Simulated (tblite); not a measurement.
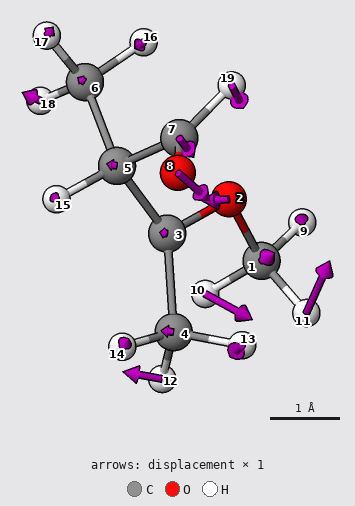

This is a relaxation of C₆H₁₁O₂ (multiplicity 2). The starting structure is drawn; purple arrows show the displacements, at their true length. The two geometries are superimposed by the best rigid fit.

A ball-and-stick model, seen from a free direction.

Method: GFN2-xTB geometry optimisation, gas phase in tblite. 

What happened in the run?

After 97 geometry steps the energy has fallen by 27.8 kJ/mol. H11 moves most after the best rigid fit: 1.02 Å. Largest moves by element: H 1.02 Å, O 0.79 Å, C 0.52 Å. Near-neighbour distances that change, for instance: C3–C7 2.434 → 1.976 Å, C3–C4 1.515 → 1.488 Å, C6–H16 1.110 → 1.086 Å, O2–C3 1.370 → 1.356 Å. Among the angles between lasting bonds that change: C3–C5–C7 108.0° → 82.2°, C6–C5–C7 110.4° → 116.1°, C6–C5–H15 108.2° → 113.1°. Groups turn about O2–C3 by about 45°. Cost: 0.49 s on 1 thread of Arm Neoverse V2, on a shared host.
